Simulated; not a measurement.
## Run report: LaAs, single-point calculation

System: LaAs (2 atoms in the cell).
Method: DFT PBE, spin-orbit coupling, plane waves, PAW.

It belongs to a series of runs on one base structure; here: volume × 1.05, atoms carried along. Figures and captions count atoms from 1; the log counts them from 0 in places.

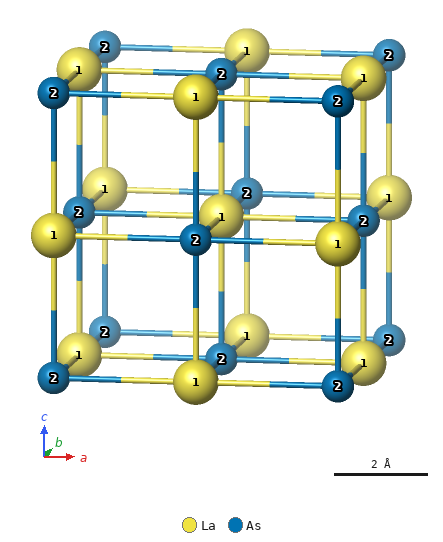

Figure 1. The structure (ball-and-stick view of the cell 4 times as large as that of the calculation, set on its symmetry axes, seen slightly off an axis; atoms are numbered from 1 in the order of the input). Near neighbours in the crystal (not all of them lie inside the picture): La has 6 As at 3.11 Å; As has 6 La at 3.11 Å.

**Summary**

```json
{"quantity": "outcome", "value": "converged"}
{"quantity": "space group (tolerance 0.01 Å)", "value": "Fm-3m (225)"}
{"quantity": "electrons treated", "value": "26"}
{"quantity": "free energy", "value": "−11114.8010 eV"}
{"quantity": "Fermi energy", "value": "9.494 eV"}
{"quantity": "gap on the k-point mesh", "value": "none (metallic)"}
{"quantity": "net moment of the cell", "value": "0.00 μB"}
{"quantity": "integrated absolute moment", "value": "0.00 μB"}
{"quantity": "pressure", "value": "−0.92 GPa"}
{"quantity": "largest force (length of the vector)", "value": "under 0.001 eV/Å"}
{"quantity": "hardware", "value": "4 threads of Intel Xeon (Sapphire Rapids), 32 GiB of memory available, shared host"}
{"quantity": "wall time", "value": "25 s (CPU time 93 s)"}
{"quantity": "peak memory", "value": "1 GiB"}
```

**The input**
```yaml
crystal:
  lattice:
    - [0.0, 3.1127138286, 3.1127138286]
    - [3.1127138286, 0.0, 3.1127138286]
    - [3.1127138286, 3.1127138286, 0.0]
  atoms:
    - { symbol: La, position: [0.5, 0.5, 0.5] }
    - { symbol: As, position: [0.0, 0.0, 0.0] }
basis:
  ecutwfc: 420
  ecutrho_ratio: 4
kpoints:
  mp_grid: { grid: [6, 6, 6] }
hamiltonian:
  xc: pbe
scf:
  occupations: { method: gaussian, width: 0.05 }
output:
  forces: true
  stress: true
  eigenvalues: true
  populations: true
  hubbard: { sites: [{ species: La, l: f }] }
  topological_invariants: true
magnetization:
  noncollinear: true
  spin_orbit: true
```

Run as:
```bash
dft run input.yaml --threads 4 --pin off --max-ram 9216MiB --backend cpu --events-out ev --progress --plain --runs-dir out
```

**Log**
```
La: projections on atomic orbitals take those of the free atom [Kr 4d10] 4f0 5s2 5p6 5d1 6s2, of charge +0.00 (hamiltonian.pseudopotentials.projection_atoms); the dataset's partial waves leave at most 8.5e-6 of an orbital's norm unspanned inside its sphere
band count auto-derived: 40 (N_el = 26.0; filled up to band 26; 34 without output.topological_invariants, output.pair_interaction, output.eigenstates.de_dk, output.active_space.bands or, under a hybrid functional, output.transmission)
Engine: dft, x86_64-unknown-linux-gnu
Pseudopotentials: kind: paw_fr
Pseudopotential: La, paw_fr, valence charge 11, recommended cutoff 420 eV (normal), La.paw#standard-fr
Pseudopotential: As, paw_fr, valence charge 15, recommended cutoff 420 eV (normal), As.paw#standard-fr
Functional definition: PBE
  parameter kappa = 0.804
  parameter beta = 0.06672455060314922
  exchange = pbe_x(kappa = kappa, mu = beta*pi^2/3)
  correlation = pbe_c(beta = beta)
non-collinear run that drives no moment, with spin-orbit: no starting moment large enough to seed its density (crystal.atoms[].spin), no starting occupations that ask for one, no magnetisation constraint and no magnetic field, so the semilocal B_xc is pinned to zero
Crystal: 2 atoms, lattice volume = 60.318 Å³
Basis set: ecut = 420 eV, 1243 PW (Γ), exchange–correlation on 60×60×60 points (8 copies of the dense FFT grid, shifted against one another)
Bands: 40, of which v1, the nominal top of the filled ones, is band 26 counted from 1 (25 counted from 0)
Symmetry: 48 space group operations + 48 with time reversal
Magnetic group: BNS 225.117 (UNI 1619), of the structure as read, at distance tolerance 3.9e-5 Å
k-points: 16 of 216
Projection manifold: j_resolved (fully-relativistic pseudo-atomic orbitals)
Non-local potential: La, projectors of the file, l = 0: 3, l = 1: 4, l = 2: 4, l = 3: 6
Non-local potential: As, projectors of the file, l = 0: 2, l = 1: 4, l = 2: 6, l = 3: 2
PAW form: soft (Blöchl's): semilocal exchange-correlation on the pseudo side does not see the compensation charge
PAW one-centre angular grid: La, 590 points (default); XC on 64 Gauss nodes
PAW one-centre angular grid: As, 590 points (default); XC on 64 Gauss nodes
Initial density: superposition of atomic densities (chi_scale 0.1, normalization cell, long waves kept (reshape's long-wave potential 0.00 eV rms))
Initial wavefunctions: pseudopotential atomic-orbital guess
Functional: x = pbe(κ = 0.804, μ = 0.2195149727645171), c = pbe(β = 0.06672455060314922)
SCF iter   1: F=—  HF=-11115.075667 eV  |F-HF|=—  |Δ(HF+E_count)|=         —  Δρ=3.36e-2  dr2=9.73e-1  dr2_m=0.00e0 (ungated)  ethr=3.10e-3  |M|=0.00e0 ∫|m|=0.00e0 μB  |m|>n=0.0e0 m-floor=0.0e0 τ_xc=0.0e0  β_m=0.30  ⟨swp⟩=4.8  Hψ=1368  notcnv=0
preconditioner: auto → none  [insulator: Δε(μ)=0.065 eV  Ē_g=9.150 eV  σ=0.050 eV  W_gap=0.57  n_scr=14 (ndim 8)  ℏωp=16.6 eV  f_vac=0.000  D(μ)=1.19/eV (n_scr^D=8)  ε∞_Penn≈4.3]
SCF iter   2: F=—  HF=-11114.825176 eV  |F-HF|=—  |Δ(HF+E_count)|=   2.50e-1  Δρ=1.93e-2  dr2=1.69e-1  dr2_m=0.00e0 (ungated)  ethr=3.10e-3  |M|=0.00e0 ∫|m|=0.00e0 μB  |m|>n=0.0e0 m-floor=0.0e0 τ_xc=0.0e0  β_m=0.35  ⟨swp⟩=3.2  Hψ=545  notcnv=0  defer=120
SCF iter   3: F=—  HF=-11114.805842 eV  |F-HF|=—  |Δ(HF+E_count)|=   1.93e-2  Δρ=1.15e-2  dr2=6.05e-2  dr2_m=0.00e0 (ungated)  ethr=6.49e-4  |M|=0.00e0 ∫|m|=0.00e0 μB  |m|>n=0.0e0 m-floor=0.0e0 τ_xc=0.0e0  β_m=0.58  ⟨swp⟩=2.0  Hψ=321  notcnv=0  defer=120
SCF iter   4: F=—  HF=-11114.800845 eV  |F-HF|=—  |Δ(HF+E_count)|=   5.00e-3  Δρ=5.54e-4  dr2=1.07e-4  dr2_m=0.00e0 (ungated)  ethr=2.33e-4  |M|=0.00e0 ∫|m|=0.00e0 μB  |m|>n=0.0e0 m-floor=0.0e0 τ_xc=0.0e0  β_m=0.63  ⟨swp⟩=3.4  Hψ=502  notcnv=0  defer=120
SCF iter   5: F=—  HF=-11114.800975 eV  |F-HF|=—  |Δ(HF+E_count)|=   1.30e-4  Δρ=2.19e-4  dr2=1.16e-5  dr2_m=0.00e0 (ungated)  ethr=4.12e-7  |M|=0.00e0 ∫|m|=0.00e0 μB  |m|>n=0.0e0 m-floor=0.0e0 τ_xc=0.0e0  β_m=0.68  ⟨swp⟩=2.0  Hψ=467  notcnv=0  defer=120
SCF iter   6: F=—  HF=-11114.800982 eV  |F-HF|=—  |Δ(HF+E_count)|=   7.49e-6  Δρ=4.20e-5  dr2=4.57e-7  dr2_m=0.00e0 (ungated)  ethr=4.45e-8  |M|=0.00e0 ∫|m|=0.00e0 μB  |m|>n=0.0e0 m-floor=0.0e0 τ_xc=0.0e0  β_m=0.72  ⟨swp⟩=2.0  Hψ=523  notcnv=0  defer=120
SCF iter   7: F=-11114.800983 eV  HF=-11114.800983 eV  |F-HF|=5.33e-9  |Δ(HF+E_count)|=   3.13e-7  Δρ=5.16e-6  dr2=1.88e-8  dr2_m=0.00e0 (ungated)  ethr=3.85e-10  |M|=0.00e0 ∫|m|=0.00e0 μB  |m|>n=0.0e0 m-floor=0.0e0 τ_xc=0.0e0  ⟨swp⟩=11.2  Hψ=1776  notcnv=0
Converged-ψ floor refinement (derivative, response, wavefunction or occupation consumer): ⟨swp⟩=7.9  Hψ=2837  notcnv=0
SCF 1 converged in 7 iterations: F = -11114.800983 eV  dr2 = 1.88e-8
  greatest PAW one-centre occupation: 0.999 electrons in one spin orbital (limit 2), on the As atom at site 1 (counted from 0), in its partial waves of l = 2
NSCF: frozen V_eff on 28 k-points
SCF converged after 7 iterations
Magnetization: |M| = 0.0000 μB,  M = (+0.0000, +0.0000, +0.0000) μB
Absolute magnetization: 0.0000 μB (∫|m|)
  site 0: m = (+0.0000, +0.0000, +0.0000) μB, |m| = 0.0000 μB  (R = 1.28 Å)
  site 1: m = (+0.0000, +0.0000, +0.0000) μB, |m| = 0.0000 μB  (R = 1.28 Å)
Free energy (F): -11114.800983 eV
Harris-Foulkes:  -11114.800983 eV  (|F-HF|=5.33e-9)
Internal energy: -11114.800463 eV  (E = F + TS)
E sigma→0 (E₀):  -11114.800723 eV
Entropy (-TS):   -0.000520 eV (-0.260 meV/atom)
Fermi energy:    9.494211 eV
--- Per-component energies (eV) ---
  E_band       = -278.558273
  E_kinetic    = 294.201430
  E_local      = -2276.858347  (includes V_loc(G=0)·N_el)
  E_nonlocal   = -574.745450
  E_hartree    = 1169.171923
  E_xc         = -218.515038
  E_vxc        = -226.721881  (∫ρ·V_xc dr)
  E_paw        = -7257.499757  (= ΣΔE_a)
  E_vpaw       = 167.224119  (= ΣTr[D̂ρ^β])
  E_aug_tail   = 0.000008  (compensation charges beyond the density's cutoff)
  E_ewald      = -2250.555233
  E_smearing   = -0.000520  (= −TS)
  E_closure    = 0.000000  (closes the sum)
  Σ components = -11114.800983   (vs F -11114.800983, Δ=0.00e0)
--- Forces (eV/Å), atoms counted from 1 ---
  atom   1  La     0.00000000    -0.00000000     0.00000000
  atom   2  As     0.00000000    -0.00000000    -0.00000000
  max |Σ_I F_I| component: 8.61e-29 eV/Å
--- Stress (GPa, compression-positive) ---
       -0.916395       0.000000       0.000000
       -0.000000      -0.916395       0.000000
        0.000000      -0.000000      -0.916395
  P = ⅓ Tr σ = -0.9164 GPa (-9.164 kbar)
--- Band table (eV; the first three rows and the last of 16) ---
  k-point 0: bands = ["-24.8628", "-24.8628", "-24.8628", "-24.8628", "-24.1377", "-24.1377", "-24.1377", "-24.1377", "-24.1315", "-24.1315", "-22.6212", "-22.6212", "-7.9297", "-7.9297", "-5.4579", "-5.4579", "-5.4579", "-5.4579", "-0.2639", "-0.2639", "9.4327", "9.4327", "9.7054", "9.7054", "9.7054", "9.7054", "11.1467", "11.1467", "11.1467", "11.1467", "11.2424", "11.2424", "11.7629", "11.7629", "12.0162", "12.0162", "12.0162", "12.0162", "12.2459", "12.2459"]
  k-point 1: bands = ["-24.8628", "-24.8628", "-24.8628", "-24.8628", "-24.1377", "-24.1377", "-24.1376", "-24.1376", "-24.1314", "-24.1314", "-22.6134", "-22.6134", "-7.9658", "-7.9658", "-5.5734", "-5.5734", "-5.4661", "-5.4661", "0.0261", "0.0261", "8.4629", "8.4629", "8.9214", "8.9214", "9.0361", "9.0361", "11.1561", "11.1561", "11.4396", "11.4396", "11.4840", "11.4840", "11.9762", "11.9762", "12.0892", "12.0892", "12.1289", "12.1289", "12.2672", "12.2672"]
  k-point 2: bands = ["-24.8628", "-24.8628", "-24.8627", "-24.8627", "-24.1378", "-24.1378", "-24.1375", "-24.1375", "-24.1313", "-24.1313", "-22.5976", "-22.5976", "-8.0413", "-8.0413", "-5.7737", "-5.7737", "-5.4823", "-5.4823", "0.6218", "0.6218", "7.0409", "7.0409", "8.1329", "8.1329", "8.2321", "8.2321", "11.4106", "11.4106", "11.7833", "11.7833", "11.8154", "11.8154", "12.1070", "12.1070", "12.1638", "12.1638", "12.2289", "12.2289", "12.3043", "12.3043"]
  k-point 15: bands = ["-24.8636", "-24.8636", "-24.8627", "-24.8627", "-24.1401", "-24.1401", "-24.1375", "-24.1375", "-24.1311", "-24.1311", "-22.5750", "-22.5750", "-8.0937", "-8.0937", "-5.7635", "-5.7635", "-5.6730", "-5.6730", "0.3277", "0.3277", "8.1309", "8.1309", "8.3163", "8.3163", "8.5592", "8.5592", "10.8588", "10.8588", "11.8172", "11.8172", "11.9313", "11.9313", "12.1485", "12.1485", "12.1574", "12.1574", "12.1904", "12.1904", "12.3289", "12.3289"]
--- Löwdin populations: 2 sites ---
  site symbol       q [e]
     0     La     10.5046
     1     As     15.4688
  spilling = 0.001024 (of n_electrons = 26.000000)
--- Occupation matrices: 1 shell (Löwdin-built; ε = 2.00e-2, provisional) ---
  La0 f_4F: site group Oh (m-3m)
  La0 f_4F spinor Tr n = 0.1871  λ = 0.001 0.001 0.009 0.009 0.009 0.009 0.009 0.009 0.021 0.021 0.022 0.022 0.022 0.022  [14× z3 0.14 (T1u 0.43) G3/2u(0.57)]
  Tr n, λ and their labels are of the run-group-symmetrised matrices; stabiliser: 96 of 96 elements of G0×{1,Θ} (closed), max defect 1.4e-16 at τ = 4.2e-3
--- Topological invariants of the lowest 26 bands, as many as the electrons (of this functional, at the state reached) ---
  Z2 = 0;(000), z4 = 0
  bands 26 and 27 are separated throughout the zone, as estimated from the states at the SCF's k-points
  smallest direct gap kept (no minimum is searched for): 0.0247 eV, known to 6.2e-4 eV, at k = (0.0000, -0.5000, -0.5000) in reciprocal vectors
  plane       ν
  k1 = 0      0
  k1 = 1/2    0
  k2 = 0      0
  k2 = 1/2    0
  k3 = 0      0
  k3 = 1/2    0
```

**File populations.tsv**
```
# site	symbol	l	j	q
# orbitals = lowdin
# n_electrons = 26.000000
# spilling = 0.001024
# projection_atom_La: [Kr 4d10] 4f0 5s2 5p6 5d1 6s2
0	La	0_5S	0.5	1.955408
0	La	0_6S	0.5	0.435003
0	La	1_5P	0.5	1.993384
0	La	1_5P	1.5	3.981876
0	La	2_5D	1.5	0.802907
0	La	2_5D	2.5	1.148847
0	La	3_4F	2.5	0.083325
0	La	3_4F	3.5	0.103820
1	As	0_4S	0.5	1.597104
1	As	1_4P	0.5	1.323702
1	As	1_4P	1.5	2.550263
1	As	2_3D	1.5	3.999137
1	As	2_3D	2.5	5.998613
```

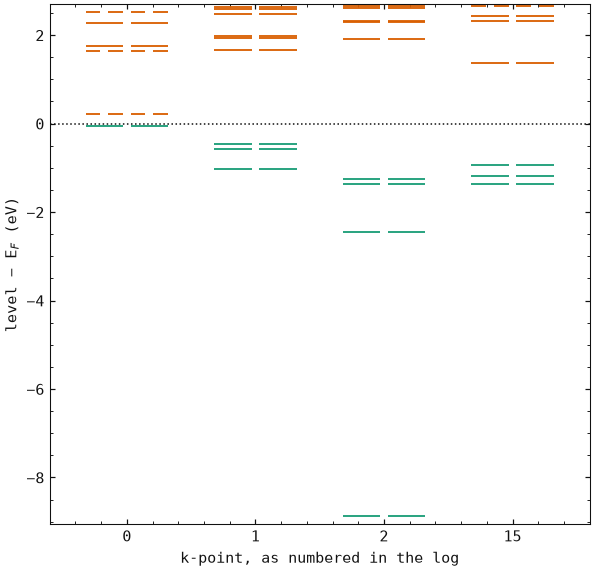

Figure 2. Kohn–Sham levels near the Fermi level (dotted) at the few k-points that the log prints; levels within 0.02 eV of each other stand side by side. The system is metallic on the full mesh.
